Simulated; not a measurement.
# Stack of F-SiC-H chair under Sc2NOF MXene, upper layer turned by 180° in a perpendicular field

What dipole does a perpendicular field induce in the stack of F-SiC-H chair under Sc2NOF MXene, upper layer turned by 180°, and does the gap follow? A positive field points along +c.

Method: plane-wave DFT, r2SCAN-D4, built-in PAW.

## 1. The structure

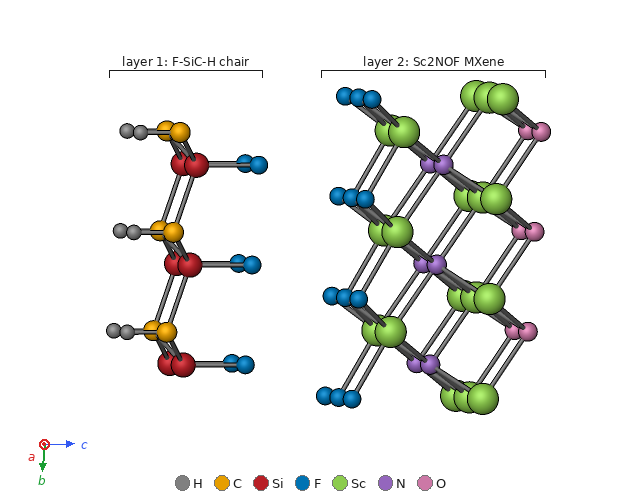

The cell as given, from the side, with the c axis across the page (hydrogen grey, carbon orange, silicon red, fluorine blue, scandium green, nitrogen purple, oxygen pink). 2×3×1 cells are drawn. Bonds to atoms that aren't drawn are left out. Some periodic images of atoms are drawn too.

The cell holds 9 atoms: 1 H, 1 C, 1 Si, 2 F, 2 Sc, 1 N and 1 O. Its edges and angles: a = 3.120 Å, b = 3.120 Å, c = 52.624 Å, α = 90.0°, β = 90.0°, γ = 120.0°. Regions: layer 1: F-SiC-H chair, 4 atoms (1 H, 1 C, 1 Si and 1 F); layer 2: Sc2NOF MXene, 5 atoms (1 F, 2 Sc, 1 N and 1 O). Vacuum lies along c.

## 2. Relaxing the slab

The starting cell is a guess, so the in-plane lattice and the atoms are relaxed first, with the slab cut off from its images along the normal.

input.yaml reads:

```yaml
crystal:
  lattice:
    - [3.12004, 0.0, 0.0]
    - [-1.56002, 2.7020339008, 0.0]
    - [0.0, 0.0, 52.6242975649]
  atoms:
    - { symbol: H, position: [0.6666666667, 0.3333333333, 0.3971549449] }
    - { symbol: C, position: [0.6666666667, 0.3333333333, 0.4174877579] }
    - { symbol: Si, position: [0.3333333333, 0.6666666667, 0.4293327299] }
    - { symbol: F, position: [0.3333333333, 0.6666666667, 0.4612571465] }
    - { symbol: F, position: [0.0, 0.0, 0.5125642447] }
    - { symbol: Sc, position: [0.6666666667, 0.3333333333, 0.5324297188] }
    - { symbol: "N", position: [0.3333333333, 0.6666666667, 0.5560825423] }
    - { symbol: Sc, position: [0.0, 0.0, 0.5797353659] }
    - { symbol: O, position: [0.6666666667, 0.3333333333, 0.6028450551] }
  periodic: [true, true, false]
kpoints:
  mp_grid: { grid: [12, 12, 1] }
hamiltonian:
  xc: r2scan
  dispersion: d4
scf:
  occupations: { method: fermi_dirac, width: 0.05 }
  convergence: { dr2_threshold: 1.0e-09 }
relax:
  f_tol: 0.004
  max_steps: 90
  cell: {}
output:
  write_potential: true
  write_density: true
  volumetric_format: npy
```

The run is started by

```console
> dft run input.yaml --threads 4 --pin off --max-ram 6144MiB --backend cpu --events-out ev --progress --plain --runs-dir out
```

Numbers of over 12 decimals in the logs are rounded to 6 here.

The program printed:

```text
Warning: relax.cell: scf.convergence.dr2_threshold = 1e-9 eV is looser than the 2.07539988146e-10 eV advised for a relaxation that steers and ends on the stress (1e-10 eV for each atom of the cell: 9, times the square of relax.cell.stress_2d_tol = 0.05 N/m over 20.8 Å (the atoms' height at the walk's start and 5 Å past either face), 2.401e-2 GPa, over a crystal's default 0.05). What an SCF threshold leaves in a stress goes as its square root, and in the free energy as the threshold itself, and one threshold admits the most on a small cell: [figures from the program's tests cut] Set scf.convergence.dr2_threshold to 2.07539988146e-10 eV or tighter. [rest of the remark cut]
Engine: dft, x86_64-unknown-linux-gnu
Pseudopotentials: kind: paw
Pseudopotential: H, paw, valence charge 1, recommended cutoff 500 eV (meta_gga), H.paw
Pseudopotential: C, paw, valence charge 4, recommended cutoff 500 eV (meta_gga), C.paw
Pseudopotential: Si, paw, valence charge 4, recommended cutoff 500 eV (meta_gga), Si.paw
Pseudopotential: F, paw, valence charge 7, recommended cutoff 500 eV (meta_gga), F.paw
Pseudopotential: Sc, paw, valence charge 11, recommended cutoff 500 eV (meta_gga), Sc.paw
Pseudopotential: N, paw, valence charge 5, recommended cutoff 500 eV (meta_gga), N.paw
Pseudopotential: O, paw, valence charge 6, recommended cutoff 500 eV (meta_gga), O.paw
Functional definition: r2SCAN
  parameter k0 = 0.174
  parameter k1 = 0.065
  parameter a1 = 4.9479
  exchange = r2scan_x(k0 = k0, k1 = k1, a1 = a1)
  correlation = r2scan_c
Crystal: 9 atoms, lattice volume = 443.647 Å³
Basis set: ecut = 500 eV, 11279 PW (Γ), exchange–correlation on 96×96×1536 points (64 copies of the dense FFT grid, shifted against one another)
Bands: 37, of which v1, the nominal top of the filled ones, is band 28 counted from 1 (27 counted from 0)
Symmetry: 6 space group operations
Space group: P3m1 (ITA 156), of the structure as read, at distance tolerance 7.6e-5 Å
k-points: 19 of 144 (time reversal used)
Non-local potential: H, projectors of the file, l = 0: 2, l = 1: 1
Non-local potential: C, projectors of the file, l = 0: 2, l = 1: 2, l = 2: 1
Non-local potential: Si, projectors of the file, l = 0: 2, l = 1: 2, l = 2: 2
Non-local potential: F, projectors of the file, l = 0: 2, l = 1: 2, l = 2: 1
Non-local potential: Sc, projectors of the file, l = 0: 3, l = 1: 2, l = 2: 3, l = 3: 1
Non-local potential: N, projectors of the file, l = 0: 2, l = 1: 2, l = 2: 1
Non-local potential: O, projectors of the file, l = 0: 2, l = 1: 2, l = 2: 1
PAW form: soft (Blöchl's): semilocal exchange-correlation on the pseudo side does not see the compensation charge
PAW frozen core: C, regenerated for the run's functional (the file was generated under x = pbe(κ = 0.804, μ = 0.219515), c = pbe(β = 0.066725))
PAW frozen core: Si, regenerated for the run's functional (the file was generated under x = pbe(κ = 0.804, μ = 0.219515), c = pbe(β = 0.066725))
PAW frozen core: F, regenerated for the run's functional (the file was generated under x = pbe(κ = 0.804, μ = 0.219515), c = pbe(β = 0.066725))
PAW frozen core: Sc, regenerated for the run's functional (the file was generated under x = pbe(κ = 0.804, μ = 0.219515), c = pbe(β = 0.066725))
PAW frozen core: N, regenerated for the run's functional (the file was generated under x = pbe(κ = 0.804, μ = 0.219515), c = pbe(β = 0.066725))
PAW frozen core: O, regenerated for the run's functional (the file was generated under x = pbe(κ = 0.804, μ = 0.219515), c = pbe(β = 0.066725))
PAW one-centre angular grid: H, 302 points (default); XC on 160 Gauss nodes
PAW one-centre angular grid: C, 302 points (default); XC on 239 of its mesh's 2573 points in the sphere
PAW one-centre angular grid: Si, 302 points (default); XC on 160 Gauss nodes
PAW one-centre angular grid: F, 302 points (default); XC on 160 Gauss nodes
PAW one-centre angular grid: Sc, 590 points (default); XC on 160 Gauss nodes
PAW one-centre angular grid: N, 302 points (default); XC on 160 Gauss nodes
PAW one-centre angular grid: O, 302 points (default); XC on 160 Gauss nodes
Initial density: superposition of atomic densities (neutral atoms: chi_scale 0, normalization atom), corrected by the library's trained network
Initial wavefunctions: pseudopotential atomic-orbital guess
Functional: x = r2scan, c = r2scan; τ floored in thin density (d = 2e-4 eV/Å³)
SCF iter   1: F=—  HF=-7771.366576 eV  |F-HF|=—  |Δ(HF+E_count)|=         —  Δρ=1.04e-2  dr2=2.76e0  dr2_τ=5.27e-1  ethr=1.77e-3  ⟨swp⟩=13.1  Hψ=5241  notcnv=0  defer=10
preconditioner: auto → Resta (q_TF=auto, 1.932 Å⁻¹)  ε∞=1.9  [insulator: Δε(μ)=1.683 eV  Ē_g=10.894 eV  σ=0.050 eV  W_gap=1.00  n_scr=32 (ndim 8)  ℏωp=10.6 eV  f_vac=0.749  D(μ)=0.00/eV (n_scr^D=0)  ε∞_Penn≈1.9  vacuum switching on, ρ_ref=8.6e-3 e/Å³]
SCF iter   2: F=—  HF=-7781.645743 eV  |F-HF|=—  |Δ(HF+E_count)|=    1.03e1  Δρ=1.35e-1  dr2=2.19e3  dr2_τ=6.45e0  ethr=1.77e-3  ⟨swp⟩=5.9  Hψ=1848  notcnv=0  defer=52  recentre
preconditioner: auto → LDOS  [metal: Δε(μ)=0.035 eV  Ē_g=10.249 eV  σ=0.050 eV  W_gap=0.17  n_scr=32 (ndim 8)  ℏωp=10.6 eV  f_vac=0.750  D(μ)=5.11/eV (n_scr^D=24)  β→1.0]
SCF iter   3: F=—  HF=-7771.526167 eV  |F-HF|=—  |Δ(HF+E_count)|=    1.01e1  Δρ=9.43e-3  dr2=2.54e0  dr2_τ=5.51e-3  ethr=1.77e-3  ⟨swp⟩=4.4  Hψ=1760  notcnv=0  defer=15
SCF iter   4: F=—  HF=-7771.463029 eV  |F-HF|=—  |Δ(HF+E_count)|=   6.31e-2  Δρ=7.96e-3  dr2=1.90e0  dr2_τ=6.69e-3  ethr=1.77e-3  ⟨swp⟩=2.0  Hψ=935  notcnv=0  defer=35
SCF iter   5: F=—  HF=-7771.339265 eV  |F-HF|=—  |Δ(HF+E_count)|=   1.24e-1  Δρ=3.85e-3  dr2=6.81e-1  dr2_τ=2.89e-3  ethr=1.77e-3  ⟨swp⟩=2.2  Hψ=1030  notcnv=0  defer=67
SCF iter   6: F=—  HF=-7771.301632 eV  |F-HF|=—  |Δ(HF+E_count)|=   3.76e-2  Δρ=2.67e-3  dr2=6.70e-1  dr2_τ=2.47e-3  ethr=1.22e-3  ⟨swp⟩=3.7  Hψ=995  notcnv=0  defer=71
SCF iter   7: F=—  HF=-7771.293937 eV  |F-HF|=—  |Δ(HF+E_count)|=   7.69e-3  Δρ=2.18e-3  dr2=5.68e-1  dr2_τ=1.55e-3  ethr=1.20e-3  ⟨swp⟩=2.4  Hψ=803  notcnv=0  defer=66
SCF iter   8: F=—  HF=-7771.289652 eV  |F-HF|=—  |Δ(HF+E_count)|=   4.29e-3  Δρ=1.85e-3  dr2=4.86e-1  dr2_τ=1.03e-3  ethr=1.01e-3  ⟨swp⟩=1.6  Hψ=675  notcnv=0  defer=66
SCF iter   9: F=—  HF=-7771.283977 eV  |F-HF|=—  |Δ(HF+E_count)|=   5.68e-3  Δρ=1.82e-3  dr2=4.68e-1  dr2_τ=1.08e-3  ethr=8.67e-4  ⟨swp⟩=1.1  Hψ=649  notcnv=0  defer=66
SCF iter  10: F=—  HF=-7771.262189 eV  |F-HF|=—  |Δ(HF+E_count)|=   2.18e-2  Δρ=1.17e-3  dr2=2.87e-1  dr2_τ=1.44e-4  ethr=8.36e-4  ⟨swp⟩=2.8  Hψ=896  notcnv=0  defer=69
[...]
relax step   7: F+E_penalty+E_count = -7773.35020761 eV  Δ(F+E_penalty+E_count) = +4.138e-6 eV  max|allowed force component| = 2.136e-3 eV/Å  Δτ_max = 0.0005 Å  P = +0.021 N/m  Ω = 459.484 Å³  energy of the carried Pulay correction = -2.161e-3 eV  fix = [c, alpha, beta]  reactions: c +0.000 N/m  (6 SCF iters, accepted)
Initial wavefunctions: pseudopotential atomic-orbital guess (no wavefunctions were taken with the density)
iter 1 solved again at ethr=1.07e-7 eV; its pass at ethr=3.10e-3 eV (dr2=6.02e-5 eV) is discarded
SCF iter   1: F=—  HF=-7773.351030 eV  |F-HF|=—  |Δ(HF+E_count)|=         —  Δρ=9.46e-5  dr2=1.95e-6  dr2_τ=6.98e-6  ethr=1.07e-7  ⟨swp⟩=6.2  Hψ=8817  notcnv=0
preconditioner: auto → Resta (q_TF=auto, 1.921 Å⁻¹)  ε∞=1.9  [insulator: Δε(μ)=2.094 eV  Ē_g=10.827 eV  σ=0.050 eV  W_gap=1.00  n_scr=32 (ndim 8)  ℏωp=10.4 eV  f_vac=0.760  D(μ)=0.00/eV (n_scr^D=0)  ε∞_Penn≈1.9  vacuum switching on, ρ_ref=8.5e-3 e/Å³]
SCF iter   2: F=—  HF=-7773.351891 eV  |F-HF|=—  |Δ(HF+E_count)|=   8.61e-4  Δρ=4.75e-5  dr2=5.65e-7  dr2_τ=1.73e-5  ethr=3.47e-9  ⟨swp⟩=3.8  Hψ=1826  notcnv=0
SCF iter   3: F=—  HF=-7773.352287 eV  |F-HF|=—  |Δ(HF+E_count)|=   3.97e-4  Δρ=1.02e-5  dr2=3.81e-7  dr2_τ=7.73e-8  ethr=1.01e-9  ⟨swp⟩=3.9  Hψ=1924  notcnv=0  defer=1
SCF iter   4: F=—  HF=-7773.352305 eV  |F-HF|=—  |Δ(HF+E_count)|=   1.72e-5  Δρ=1.62e-6  dr2=3.05e-8  dr2_τ=2.33e-9  ethr=6.80e-10  ⟨swp⟩=3.1  Hψ=1398  notcnv=0  defer=1
SCF iter   5: F=—  HF=-7773.352305 eV  |F-HF|=—  |Δ(HF+E_count)|=   4.72e-7  Δρ=1.09e-6  dr2=9.04e-9  dr2_τ=9.82e-10  ethr=5.44e-11  ⟨swp⟩=2.9  Hψ=1311  notcnv=0  defer=1
SCF iter   6: F=—  HF=-7773.352305 eV  |F-HF|=—  |Δ(HF+E_count)|=   1.14e-7  Δρ=7.94e-7  dr2=3.69e-9  dr2_τ=2.69e-10  ethr=1.61e-11  ⟨swp⟩=3.1  Hψ=1306  notcnv=0  defer=1
iter 7 met the thresholds in force, and the SCF goes on: an eigenvalue changes by 12.03 meV, over its tolerance of 1.21 meV (output.eigenvalues, Limitations)
SCF iter   7: F=-7773.352305 eV  HF=-7773.352305 eV  |F-HF|=4.26e-9  |Δ(HF+E_count)|=   9.59e-9  Δρ=2.36e-7  dr2=6.92e-10  dr2_τ=3.30e-11  ethr=1.79e-12  ⟨swp⟩=17.4  Hψ=6536  notcnv=0
iter 8 met the thresholds in force, and the SCF goes on: an eigenvalue changes by 12.16 meV, over its tolerance of 1.06 meV (output.eigenvalues, Limitations)
SCF iter   8: F=-7773.352305 eV  HF=-7773.352305 eV  |F-HF|=4.19e-9  |Δ(HF+E_count)|=  3.84e-10  Δρ=1.20e-7  dr2=1.14e-10  dr2_τ=9.25e-12  ethr=1.24e-12  ⟨swp⟩=7.3  Hψ=4211  notcnv=0
Mixer restart at iter 8: flushing history
SCF iter   9: F=-7773.352305 eV  HF=-7773.352305 eV  |F-HF|=4.49e-10  |Δ(HF+E_count)|=   4.46e-9  Δρ=3.27e-7  dr2=7.79e-10  dr2_τ=3.97e-11  ethr=1.00e-12  ⟨swp⟩=13.1  Hψ=5464  notcnv=0
SCF 8 converged in 9 iterations: F = -7773.352305 eV  dr2 = 7.79e-10
relax step   8: F+E_penalty+E_count = -7773.35230526 eV  Δ(F+E_penalty+E_count) = -2.098e-3 eV  max|allowed force component| = 2.304e-3 eV/Å  Δτ_max = 0.0000 Å  P = +0.011 N/m  Ω = 459.484 Å³  fix = [c, alpha, beta]  reactions: c +0.000 N/m  stress off target by 1.12e-2 N/m on what of the cell is left free  SCF on the basis re-selected at this cell (its energy is not comparable with the rows above)  (9 SCF iters)
basis re-selected at this cell: Δ(F+E_penalty+E_count) = -2.098e-3 eV, ΔP = -0.010 N/m vs the last step (what re-selecting the basis moved, of the pressure what is left beyond the Pulay correction that the steps carried, after the strain that the cell walked since its last selection, with what the two solves' SCF thresholds leave and, on support functions, any second-order correction that the steps lacked; it is no m [...]
WARN: The output density's exchange-correlation potential varies sharply where the density is thin. Do not read a vacuum level from v_tot or v_xc, or from such a field of the output density. On a cell that repeats whose density bears no net charge and no dipole along the vacuum's axis use v_es (v_loc + v_h of the components); under efield.dipole_correction with no amplitude use v_es + v_field, which holds any externa [...]
SCF converged after 9 iterations
an eigenvalue changed by more than its tolerance at an iteration that met the thresholds in force, so the SCF went on 2 times, its first undamped step at iteration 8: the last check found none over its tolerance
Free energy (F): -7773.352305 eV
Harris-Foulkes:  -7773.352305 eV  (|F-HF|=4.49e-10)
Internal energy: -7773.352305 eV  (E = F + TS)
E sigma→0 (E₀):  -7773.352305 eV
Fermi energy:    -4.149829 eV
--- Per-component energies (eV) ---
  E_band       = -1117.735228
  E_kinetic    = 1403.520841
  E_local      = -318027.226263  (includes V_loc(G=0)·N_el)
  E_nonlocal   = 445.888889
  E_hartree    = 158147.761745
  E_xc         = -607.202378
  E_vxc        = -845.363099  (∫ρ·V_xc dr)
  E_paw        = -3241.939284  (= ΣΔE_a)
  E_vpaw       = -445.055983  (= ΣTr[D̂ρ^β])
  E_aug_tail   = 0.002552  (compensation charges beyond the density's cutoff)
  E_vtau       = 54.976354  (kinetic-family band-sum trace: ∫τ·v_τ [+ j·A + Jᵃ·Aᵃ] dr)
  E_ewald      = 154107.095805
  E_disp       = -0.551733  (pairwise vdW)
  E_core_change = -0.702479  (= ΣΔE_core)
  E_smearing   = -0.000000  (= −TS)
  E_closure    = 0.000000  (closes the sum)
  Σ components = -7773.352305   (vs F -7773.352305, Δ=0.00e0)
--- Forces (eV/Å), atoms counted from 1 ---
  atom   1  H     -0.00000000    -0.00000000     0.00195268
  atom   2  C      0.00000000     0.00000000    -0.00230043
  atom   3  Si    -0.00000000     0.00000000     0.00047027
  atom   4  F      0.00000000     0.00000000    -0.00010165
  atom   5  F     -0.00000000     0.00000000    -0.00026932
  atom   6  Sc     0.00000000    -0.00000000    -0.00171287
  atom   7  N     -0.00000000    -0.00000000     0.00107004
  atom   8  Sc     0.00000000     0.00000000     0.00219461
  atom   9  O     -0.00000000     0.00000000    -0.00127504
  max |Σ_I F_I| component: 2.83e-5 eV/Å
--- 2D stress c σ (N/m, compression-positive) ---
        0.011159       0.000000       0.000000
        0.000000       0.011159      -0.000000
        0.000000      -0.000000       0.000000
  P = ½ c Tr σ = 0.0112 N/m
--- Band table (eV; the first three rows and the last of 19) ---
  k-point 0: bands = [... 24 lower, -7.3602, -5.7778, -5.2548, -5.2548, -3.1476 (-3.1478°), -2.6133, -2.0265, -1.8809, ... 5 higher]
  k-point 1: bands = [... 24 lower, -7.3054, -5.7980, -5.3381, -5.2981, -3.0117 (-3.0119°), -2.4756, -1.8899, -1.5215, ... 5 higher]
  k-point 2: bands = [... 24 lower, -7.1565, -6.0324, -5.4035, -5.3701, -2.6192 (-2.6194°), -2.0648, -1.4889, -1.2088, ... 5 higher]
  k-point 18: bands = [... 24 lower, -7.0786, -6.3148, -6.2233, -5.4029, -0.3232, -0.2073, -0.0860, 0.0865, ... 5 higher]
  ° read free of the cell's end (the report's vacuum.weakly_bound_levels)
--- Relaxed structure (7 steps of the walk, 7 accepted, 1 SCFs on fresh bases) ---
  F+E_penalty+E_count = -7773.35230526 eV   max|allowed force component| = 2.304e-3 eV/Å   (the final SCF, on the basis selected at the relaxed cell)
  cell:  # Å, volume = 459.4842 Å³
    - [3.175242, 0.0, 0]
    - [-1.587621, 2.749840, 0]
    - [0, 0, 52.6242975649]
  atoms:
    - { symbol: H, position: [0.666667, 0.333333, 0.402465] }
    - { symbol: C, position: [0.666667, 0.333333, 0.423426] }
    - { symbol: Si, position: [0.333333, 0.666667, 0.433682] }
    - { symbol: F, position: [0.333333, 0.666667, 0.463732] }
    - { symbol: F, position: [-3.083952846216849e-17, -1.8503717076816407e-17, 0.508263] }
    - { symbol: Sc, position: [0.666667, 0.333333, 0.530655] }
    - { symbol: N, position: [0.333333, 0.666667, 0.550678] }
    - { symbol: Sc, position: [-3.0839528462165903e-17, -1.8503717076810552e-17, 0.580885] }
    - { symbol: O, position: [0.666667, 0.333333, 0.595104] }
```

Wall time 2.8 min (4 threads of Intel Xeon Platinum 8375C at 2.90GHz (Ice Lake), shared host); peak memory 1.8 GiB.

Relaxation path:

```csv
step,energy less that of the first step (eV),largest force component (eV/Å),volume (Å³)
1,0.0000,7.5176,443.65
2,-1.8759,2.0258,453.41
3,-2.1060,0.6971,457.56
4,-2.1282,0.1616,458.09
5,-2.1311,0.1094,459.96
6,-2.1316,0.0082,459.41
7,-2.1316,0.0021,459.48
8*,-2.1337,0.0023,459.48
```

Relaxation steps marked * repeat the geometry before them on a plane-wave basis chosen anew for their cell, so energy and pressure can jump there.

The run keeps the 6 symmetry operations that it works with, so distortions that break them were not tested.

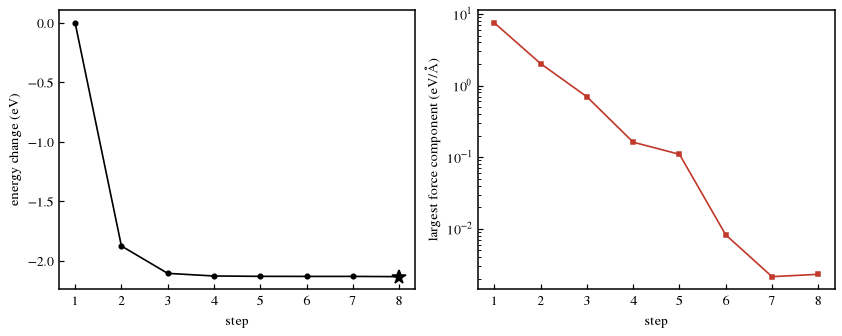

Energy and largest force along the relaxation. Stars mark steps on a basis chosen anew.

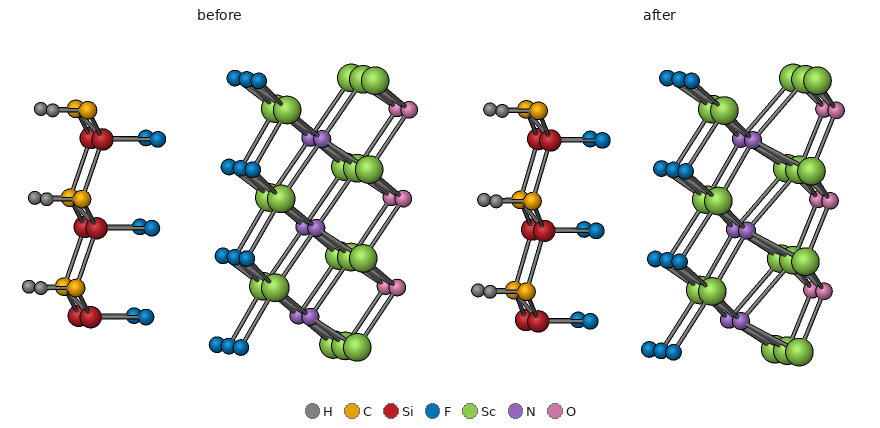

The structure before and after the relaxation, drawn at the same scale. Bonds to atoms that aren't drawn are left out.

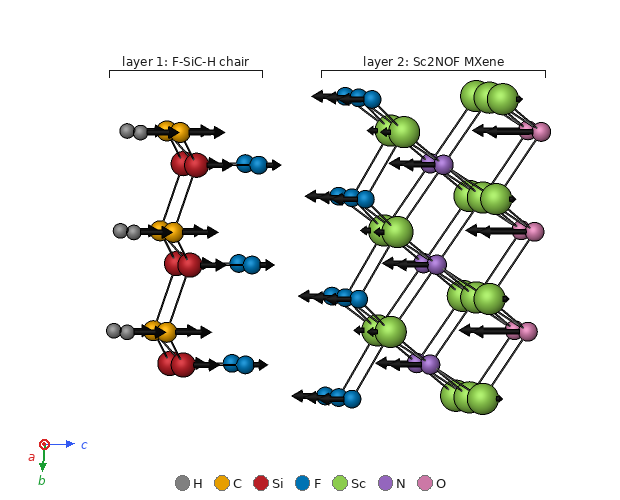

Displacements in the relaxation, exaggerated, measured against the changing cell; the longest in the cell stands for 0.41 Å. Bonds to atoms that aren't drawn are left out. 2×3×1 cells are drawn. Some periodic images of atoms are drawn too.

```csv
cell as run,before,after,change
a (Å),3.120,3.175,+1.8 %
b (Å),3.120,3.175,+1.8 %
```

The atoms that moved most (Å, along periodic axes as changes of fractional coordinates times the final cell, across vacuum about the mean position):

```csv
atom,dx,dy,dz,length
O9,0.000,0.000,-0.407,0.407
C2,0.000,0.000,0.312,0.312
N7,0.000,0.000,-0.284,0.284
H1,0.000,0.000,0.279,0.279
Si3,0.000,0.000,0.229,0.229
F5,0.000,0.000,-0.226,0.226
F4,0.000,0.000,0.130,0.130
Sc6,0.000,0.000,-0.093,0.093
```

This step gave:

| Item | Value |
| --- | --- |
| gap on the k-mesh | 2.107 eV |

The lattice constant a goes from 3.120 to 3.175 Å.

[end of part 1 of 4]

[Logs are printed without paths, hosts, clocks, repeated set-up lines and the standing remarks that a program may print on its own settings, such as how far it seeks lower states.]

[Hosts, paths, dates, database ids (printed as entryN), source tags and the programs' standing remarks are cut or masked in the printed files.]

[Maps of the electrostatic potential energy from the program leave out the sawtooth potential of an applied field or a dipole correction, so their vacuum need not be flat; planar profiles and work functions include it.]
